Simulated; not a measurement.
# Magnetic state of Pt/1 ML Fe on Pt(111), fcc site, 2 substrate layers from several starts, part 2 of 2

A self-consistent run ends on one state, which hangs on the start. Several orders of Pt/1 ML Fe on Pt(111), fcc site, 2 substrate layers are therefore started and their energies compared.

Plane-wave spin-polarised DFT; first run at PBE; each input names its own settings.

So far: The structure; A first, coarse relaxation; Relaxation.

**4. Start 1: ferro +**

Level of this step: PBE; plane-wave spin-polarised DFT, collinear, PAW, self-consistent single point; PAW set soft_1.

The first start has every moment pointing the same way.

input.yaml

```yaml
crystal:
  lattice:
    - [2.77313106, 2.9e-07, 0.0]
    - [-1.38656578, 2.4016018, 0.0]
    - [0.0, 0.0, 20.478936]
  atoms:
    - { symbol: Pt, position: [0.0, 0.0, 0.3375741] }
    - { symbol: Pt, position: [0.66666667, 0.33333333, 0.45500201] }
    - { symbol: Fe, position: [0.33333333, 0.66666667, 0.55644889], spin: 2.8 }
    - { symbol: Pt, position: [0.0, 0.0, 0.658637] }
magnetization:
  spin_polarized: true
kpoints:
  mp_grid: { grid: [18, 18, 1] }
hamiltonian:
  xc: pbe
  pseudopotentials: { kind: paw, paw: { folder: soft_1 } }
scf:
  occupations: { method: fermi_dirac, width: 0.05 }
  lower_state_search: "off"
checkpoint:
  write: ground.run
  compress: false
  write_wavefunctions: false
  write_every: 100000
```

Run with:

```sh
> dft run input.yaml --threads 4 --pin off --max-ram 8192MiB --backend cpu --events-out ev --progress --plain --runs-dir out
```

Numbers of over 12 decimals in the logs are rounded to 6 here.

Log:

```text
[...]
Crystal: 4 atoms, lattice volume = 136.389 Å³
Basis set: ecut = 420 eV, 2685 PW (Γ)
Bands: 44, of which v1, the nominal top of the filled ones, is band 35 counted from 1 (34 counted from 0)
Symmetry: 6 space group operations
[...]
k-points: 37 of 324 (time reversal used)
[...]
Starting moments: Σ|m| = 2.8 μB on 1 of 4 sites
[...]
SCF iter   1: F=—  HF=-42059.817804 eV  |F-HF|=—  |Δ(HF+E_count)|=         —  Δρ=1.68e-1 (↑5.66e-2 ↓1.68e-1)  dr2=2.21e2  dr2_m=5.74e0  M=0.857 μB ∫|m|=1.042 μB  β_m=0.30  ethr=3.10e-3  ⟨swp⟩=9.6  Hψ=14823  notcnv=0  defer=4
[...]
SCF iter  22: F=-42054.171571 eV  HF=-42054.171571 eV  |F-HF|=1.80e-9  |Δ(HF+E_count)|=   7.25e-9  Δρ=6.90e-7 (↑2.36e-7 ↓6.90e-7)  dr2=2.01e-9  dr2_m=1.21e-10  M=3.808 μB ∫|m|=3.972 μB  ethr=1.13e-11  ⟨swp⟩=2.1  Hψ=6187  notcnv=0
SCF 1 converged in 22 iterations: F = -42054.171571 eV  dr2 = 2.01e-9
[...]
SCF converged after 22 iterations
an eigenvalue changed by more than its tolerance at an iteration that met the thresholds in force, so the SCF went on 2 times, its first undamped step at iteration 17: the last check found none over its tolerance
Magnetization: 3.8078 μB (36.9039 up, 33.0961 down)
Absolute magnetization: 3.9735 μB (∫|ρ↑−ρ↓|, with the PAW one-centre terms)
[...]
Per-site moments (μB) at R_I (Å): [(0.037319, 1.143917), (0.348649, 1.081940), (3.075644, 1.081940), (0.323301, 1.086906)]
Free energy (F): -42054.171571 eV
[...]
Internal energy: -42054.138649 eV  (E = F + TS)
E sigma→0 (E₀):  -42054.155110 eV
Entropy (-TS):   -0.032923 eV (-8.231 meV/atom)
Fermi energy:    6.144973 eV
[...]
```

Wall time 20 s (4 threads of Arm Neoverse V2, shared host); peak memory 0.59 GiB; 77 s of CPU time.

Site moment by atom:

| atom | site moment (μB) |
| --- | --- |
| Pt1 | 0.04 |
| Pt2 | 0.35 |
| Fe3 | 3.08 |
| Pt4 | 0.32 |

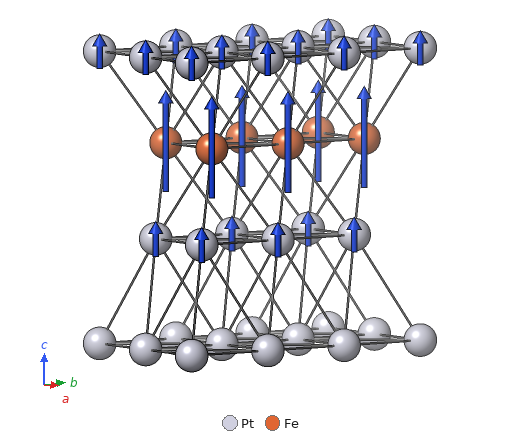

Site moment as arrows, the longest 3.08 μB. Up and down stand for the sign. Arrows give size and sign along the axis of quantisation, drawn up and down the page. Each arrow also spans its atom, so small moments look longer than they are. 2×3×1 cells are drawn. Some periodic images of atoms are drawn too.

The run ends ferromagnetic, with moments up to 3.08 μB.

**5. Order 2, typed as antiferro q=(0,1/2,0) +−**

Wavevectors q are in fractions of the reciprocal vectors of the first cell as typed.

Opposed moments come next; the k mesh has the same density, so that energies compare.

This order needs a doubled cell of 8 atoms.

input.yaml, the sections that differ from step 4:

```yaml
crystal:
  lattice:
    - [2.77313106, 2.9e-07, 0.0]
    - [-2.77313156, 4.8032036, 0.0]
    - [0.0, 0.0, 20.478936]
  atoms:
    - { symbol: Pt, position: [0.0, 0.0, 0.3375741] }
    - { symbol: Pt, position: [0.0, 0.5, 0.3375741] }
    - { symbol: Pt, position: [0.66666667, 0.166666665, 0.45500201] }
    - { symbol: Pt, position: [0.66666667, 0.666666665, 0.45500201] }
    - { symbol: Fe, position: [0.33333333, 0.333333335, 0.55644889], spin: 2.8 }
    - { symbol: Fe, position: [0.33333333, 0.833333335, 0.55644889], spin: -2.8 }
    - { symbol: Pt, position: [0.0, 0.0, 0.658637] }
    - { symbol: Pt, position: [0.0, 0.5, 0.658637] }
kpoints:
  mp_grid: { grid: [18, 9, 1] }
output:
  write_density: true
  write_potential: true
  elf: true
  volumetric_format: npy
# magnetization, hamiltonian, scf, checkpoint: as in step 4
```

Log:

```text
[...]
Crystal: 8 atoms, lattice volume = 272.778 Å³
Basis set: ecut = 420 eV, 5349 PW (Γ)
Bands: 88, of which v1, the nominal top of the filled ones, is band 70 counted from 1 (69 counted from 0)
Symmetry: 2 space group operations
[...]
k-points: 50 of 162 (time reversal used)
[...]
Starting moments: Σ|m| = 5.6 μB on 2 of 8 sites
Starting magnetic order: antiferromagnet; a translation exchanges its spin sublattices: spin-degenerate at every k-point
[...]
SCF iter   1: F=—  HF=-84119.743255 eV  |F-HF|=—  |Δ(HF+E_count)|=         —  Δρ=1.25e-1 (↑1.25e-1 ↓1.25e-1)  dr2=4.48e2  dr2_m=1.12e1  M=0.000 μB ∫|m|=1.879 μB  β_m=0.30  ethr=3.10e-3  ⟨swp⟩=7.6  Hψ=18677  notcnv=0  defer=67
[...]
SCF iter  16: F=-84108.056983 eV  HF=-84108.056983 eV  |F-HF|=2.70e-8  |Δ(HF+E_count)|=   1.28e-6  Δρ=3.26e-6 (↑3.26e-6 ↓3.25e-6)  dr2=4.97e-8  dr2_m=1.46e-8  M=0.000 μB ∫|m|=6.839 μB  ethr=7.14e-11  ⟨swp⟩=3.3  Hψ=11988  notcnv=0
SCF 1 converged in 16 iterations: F = -84108.056983 eV  dr2 = 4.97e-8
[...]
WARN: The output density's exchange-correlation potential varies sharply where the density is thin. Do not read a vacuum level from v_tot or v_xc, or from such a field of the output density. On a cell that repeats whose density bears no net charge and no dipole along the vacuum's axis use v_es (v_loc + v_h of the components); under efield.dipole_correction with no amplitude use v_es + v_field, which holds any externa [...]
SCF converged after 16 iterations
Magnetization: 0.0000 μB (70.0000 up, 70.0000 down)
Absolute magnetization: 6.8580 μB (∫|ρ↑−ρ↓|, with the PAW one-centre terms)
[...]
Per-site moments (μB) at R_I (Å): [(-0.025735, 1.143917), (0.025735, 1.143917), (0.085650, 1.081940), (-0.085650, 1.081940), (3.018973, 1.081940), (-3.018973, 1.081940), (-0.080483, 1.086906), (0.080483, 1.086906)]
Free energy (F): -84108.056983 eV
[...]
Internal energy: -84107.993090 eV  (E = F + TS)
E sigma→0 (E₀):  -84108.025036 eV
Entropy (-TS):   -0.063893 eV (-7.987 meV/atom)
Fermi energy:    6.183776 eV
[...]
--- Band table (eV; the first three rows and the last of 100) ---
  k-point 0 ↑: bands = [... 66 lower, 5.7836, 5.9269, 5.9615, 6.2307, 6.3581, 6.5384, 6.6322, 6.8194, ... 14 higher]
  k-point 1 ↑: bands = [... 66 lower, 5.6012, 5.8341, 5.9518, 6.2259, 6.2572, 6.3907, 6.4378, 6.6069, ... 14 higher]
  k-point 2 ↑: bands = [... 66 lower, 5.4283, 5.5647, 5.6234, 5.8646, 5.9533, 6.0175, 6.1762, 6.4205, ... 14 higher]
  k-point 49 ↓: bands = [... 66 lower, 5.6975, 6.1788, 6.2815, 6.7816, 6.8165, 7.2402, 7.7809, 8.2173, ... 14 higher]
```

Elapsed: 52 s, on 4 threads; peak memory 2.3 GiB; 3.5 min of CPU time.

Site moment by atom:

| atom | site moment (μB) |
| --- | --- |
| Pt1 | -0.03 |
| Pt2 | 0.03 |
| Pt3 | 0.09 |
| Pt4 | -0.09 |
| Fe5 | 3.02 |
| Fe6 | -3.02 |
| Pt7 | -0.08 |
| Pt8 | 0.08 |

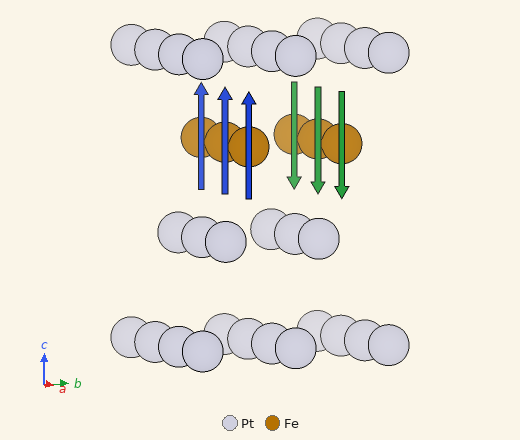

Site moment as arrows, the longest 3.02 μB. Up and down stand for the sign. Arrows give size and sign along the axis of quantisation, drawn up and down the page. The two directions have two colours. 3×1×1 cells are drawn. Some periodic images of atoms are drawn too.

The run ends antiferromagnetic, with moments up to 3.02 μB, 35.8 meV an atom above the first run in free energy.

**6. Ranking**

Lowest of the starts tried; no proof of the ground state. Ranking, by row:

| typed order | final state | order kept | energy over the lowest (meV an atom) | energy (meV a magnetic atom) | largest moment (μB) | net moment (μB a cell) | atoms |
| --- | --- | --- | --- | --- | --- | --- | --- |
| ferro + | ferromagnetic | yes | 0 | 0 | 3.076 | 3.808 | 4 |
| antiferro q=(0,1/2,0) +- | antiferromagnetic | yes | 35.77 | 143.1 | 3.019 | 0 | 8 |

**7. Summary of results**

```
lowest state found                : ferromagnetic (typed ferro +)
largest site moment in that state : 3.08 μB
net moment a cell in that state   : 3.81 μB
next state                        : antiferromagnetic, 143 meV a magnetic atom higher
```

**Reading.** Of the runs that finished, the ferromagnetic state from the start «ferro +» lies lowest, with moments up to 3.08 μB, 143 meV a magnetic atom below the next, an antiferromagnetic state. The moments on Fe change by no more than 2 % between the orders, so they keep their size.

What this leaves open: Only free energies at a smearing of 0.05 eV are compared; with states at the Fermi level the differences shift at zero width. Only 2 distinct collinear end states were compared; further patterns, canted and longer-period orders are not in the ranking. The self-consistent state leaves out spin–orbit coupling, though moments sit on 4d or 5d atoms. The program's own search for lower states was off in the run that this rests on.

[Logs and program files are shortened in this print: banners, set-up blocks, solver, clock and traceback lines can be left out without a mark of their own.]

[Logs are printed without paths, hosts, clocks, repeated set-up lines and the standing remarks that a program may print on its own settings, such as how far it seeks lower states.]

[Hosts, paths, dates, database ids (printed as entryN), source tags and the programs' standing remarks are cut or masked in the printed files.]

[Where a cell is said to come from a database of computed structures, the database is the Materials Project.]
